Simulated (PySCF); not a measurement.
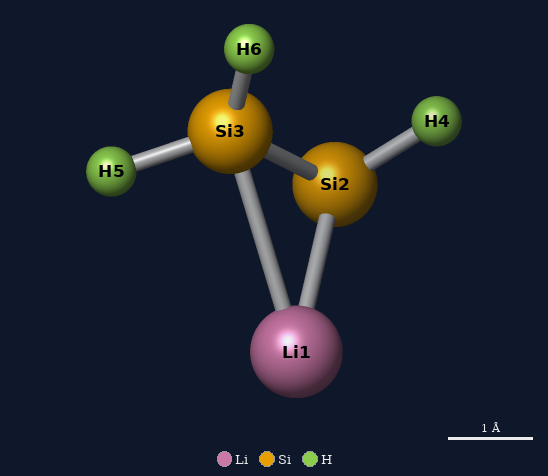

The computed structure is the end point of a PBE0-D4/def2-TZVP optimisation. No frequency run is at hand to confirm it as a minimum.

Give these bond angles: Si2–Li1–Si3, Li1–Si2–Si3, Li1–Si2–H4, Si3–Si2–H4, Li1–Si3–Si2, Li1–Si3–H5, Li1–Si3–H6, Si2–Si3–H5, Si2–Si3–H6, H5–Si3–H6.

```csv
angle,degrees
Si2–Li1–Si3,49.2
Li1–Si2–Si3,72.4
Li1–Si2–H4,111.3
Si3–Si2–H4,93.0
Li1–Si3–Si2,58.4
Li1–Si3–H5,88.7
Li1–Si3–H6,131.7
Si2–Si3–H5,120.9
Si2–Si3–H6,132.1
H5–Si3–H6,106.7
```

Time and hardware: the PBE0-D4/def2-TZVP relaxation behind this (6 atoms in its input) took 2.5 min on 2 threads of Arm Neoverse V1. The host was shared, so the time is rough.
